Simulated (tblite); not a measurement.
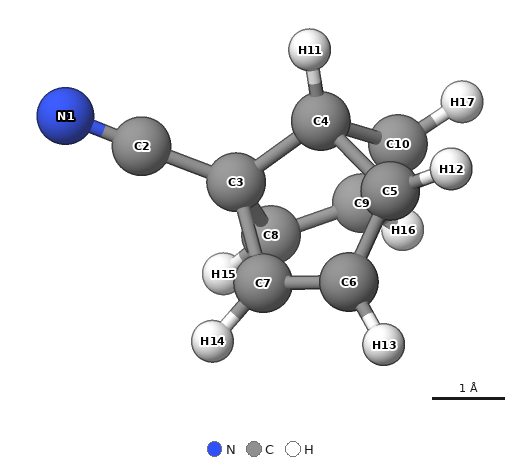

*The starting structure (ball-and-stick view, seen at a tilt; atoms are numbered from 1 in the order of the input).*

## Saddle-point search of C₉H₇N

- system: C₉H₇N
- method: GFN2-xTB saddle search (eigenvector following) and harmonic vibrations, gas phase (tblite 0.8.0)

Output
```
step      E/eV     max force
  0    -697.98416   0.0679
  1    -697.98415   0.0425
  2    -697.98416   0.0032
lowest wavenumbers (cm-1): -371.0 123.2 141.1 364.3 380.6 488.0
```

Trajectory as extended XYZ (Å, eV, eV/Å), 3 frames, from step=0 to step=2
```
17
Properties=species:S:1:pos:R:3:forces:R:3 step=0 energy=-697.98416
N     0.4847   -0.3573    3.5459    0.0010   0.0120   0.0350
C     0.3347   -0.1947    2.4222   -0.0100   0.0080  -0.0240
C     0.1526   -0.0141    1.0297    0.0130  -0.0240   0.0070
C    -0.2829   -1.1779    0.1548   -0.0040  -0.0120  -0.0200
C    -1.1846   -0.5596   -0.8702   -0.0190   0.0150   0.0090
C    -1.4022    0.7892   -0.5734   -0.0240  -0.0050   0.0250
C    -0.5476    1.1905    0.4432    0.0550  -0.0050  -0.0090
C     1.1413    0.7528    0.1818   -0.0480   0.0470  -0.0100
C     1.3760    0.0721   -1.0038    0.0050  -0.0120   0.0050
C     0.4689   -0.9847   -1.1272    0.0370  -0.0180   0.0030
H    -0.4615   -2.1504    0.5877   -0.0140  -0.0030   0.0050
H    -1.8201   -1.1412   -1.5153   -0.0030   0.0080   0.0010
H    -2.0168    1.4540   -1.1517    0.0040   0.0030  -0.0100
H    -0.5920    2.1388    0.9497   -0.0100  -0.0160   0.0030
H     1.7720    1.5243    0.5861    0.0140   0.0020   0.0050
H     2.0370    0.4093   -1.7809   -0.0050  -0.0030  -0.0010
H     0.5404   -1.7510   -1.8787    0.0070   0.0010  -0.0230
17
Properties=species:S:1:pos:R:3:forces:R:3 step=1 energy=-697.98415
N     0.4752   -0.3247    3.5518   -0.0050   0.0040  -0.0420
C     0.3331   -0.1881    2.4231    0.0050  -0.0040   0.0380
C     0.1568   -0.0202    1.0276    0.0000   0.0010   0.0030
C    -0.2809   -1.1835    0.1522    0.0000   0.0000  -0.0020
C    -1.1768   -0.5606   -0.8757   -0.0050   0.0020   0.0010
C    -1.4025    0.7882   -0.5674    0.0000  -0.0020  -0.0010
C    -0.5526    1.1837    0.4504   -0.0010   0.0000   0.0020
C     1.1494    0.7451    0.1823    0.0020  -0.0010  -0.0010
C     1.3765    0.0721   -1.0053    0.0000   0.0000   0.0000
C     0.4625   -0.9830   -1.1341    0.0040  -0.0010   0.0010
H    -0.4635   -2.1560    0.5835    0.0000   0.0000   0.0000
H    -1.8195   -1.1383   -1.5174    0.0000   0.0000   0.0010
H    -2.0156    1.4540   -1.1463    0.0000   0.0000   0.0000
H    -0.5941    2.1292    0.9614   -0.0010   0.0000   0.0000
H     1.7781    1.5179    0.5876    0.0000   0.0000   0.0000
H     2.0343    0.4105   -1.7845    0.0000   0.0000   0.0000
H     0.5395   -1.7462   -1.8892    0.0000   0.0000   0.0010
17
Properties=species:S:1:pos:R:3:forces:R:3 step=2 energy=-697.98416
N     0.4756   -0.3259    3.5511    0.0000   0.0000   0.0030
C     0.3331   -0.1881    2.4229    0.0000  -0.0010  -0.0030
C     0.1567   -0.0197    1.0275    0.0000   0.0000   0.0000
C    -0.2810   -1.1832    0.1522    0.0000   0.0000   0.0000
C    -1.1771   -0.5606   -0.8756    0.0000   0.0000   0.0000
C    -1.4026    0.7883   -0.5675    0.0000   0.0000   0.0000
C    -0.5531    1.1839    0.4505    0.0000   0.0000   0.0000
C     1.1498    0.7450    0.1823    0.0000   0.0000   0.0000
C     1.3766    0.0721   -1.0052    0.0000   0.0000   0.0000
C     0.4628   -0.9832   -1.1338    0.0000   0.0000   0.0000
H    -0.4636   -2.1556    0.5838    0.0000   0.0000   0.0000
H    -1.8196   -1.1384   -1.5173    0.0000   0.0000   0.0000
H    -2.0157    1.4540   -1.1466    0.0000   0.0000   0.0000
H    -0.5945    2.1295    0.9613    0.0000   0.0000   0.0000
H     1.7783    1.5180    0.5876    0.0000   0.0000   0.0000
H     2.0345    0.4103   -1.7844    0.0000   0.0000   0.0000
H     0.5398   -1.7464   -1.8888    0.0000   0.0000   0.0000
```

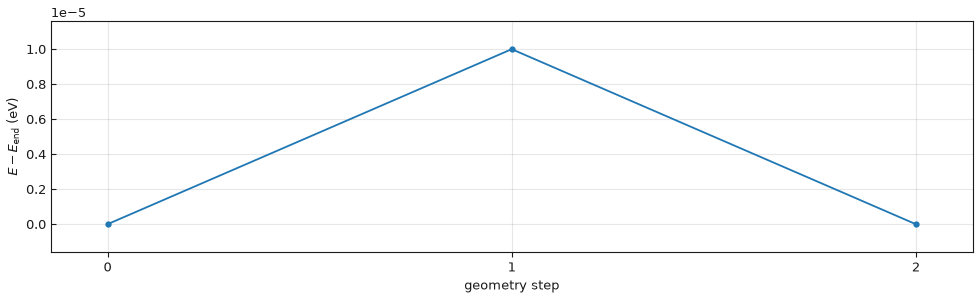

*Progress of the saddle-point search, step by step (steps are counted from 0).*

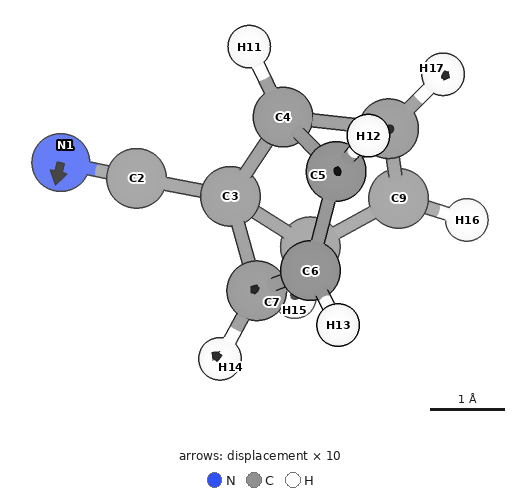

*The starting structure with the displacements as black arrows, magnified 10 times (ball-and-stick view, seen at a tilt). The two geometries are laid on each other by the best rigid fit.*

After 2 geometry steps the energy has risen by next to nothing (0.0 eV). The largest force component goes from 0.055 to 0.003 eV/Å. The largest move after the best rigid fit is that of N1, 0.033 Å. Largest moves by element: N 0.033 Å, H 0.015 Å, C 0.012 Å. Distances before and after: C5–C10 1.727 → 1.713 Å. (Atoms are counted from 1 in the order of the input.)

This output came from the following input.

Input file
```
{"job": {"xc": "GFN2-xTB", "basis": "xTB", "kind": "saddle"}, "charge": 0, "multiplicity": 1}
N      0.484677    -0.357275     3.545917
C      0.334705    -0.194729     2.422230
C      0.152605    -0.014061     1.029744
C     -0.282902    -1.177873     0.154775
C     -1.184615    -0.559610    -0.870227
C     -1.402193     0.789226    -0.573421
C     -0.547555     1.190471     0.443237
C      1.141346     0.752789     0.181785
C      1.375962     0.072058    -1.003829
C      0.468947    -0.984689    -1.127164
H     -0.461483    -2.150423     0.587680
H     -1.820094    -1.141155    -1.515289
H     -2.016754     1.453973    -1.151666
H     -0.591975     2.138780     0.949654
H      1.772022     1.524281     0.586138
H      2.036952     0.409252    -1.780879
H      0.540355    -1.751014    -1.878686
```

The first line tells a small driver script what to run in tblite; the rest is the geometry in Å.

Command:
```bash
OMP_NUM_THREADS=1 python <driver script> task.json out
```

Results in brief

```csv
quantity,value
outcome,converged
total energy,−697.9842 eV
point group,Cs
hardware,"1 CPU thread, shared host"
wall time,1.7 s
peak memory,0.19 GiB
```

Hardware used: one thread of Arm Neoverse V2. The machine was shared with other jobs.
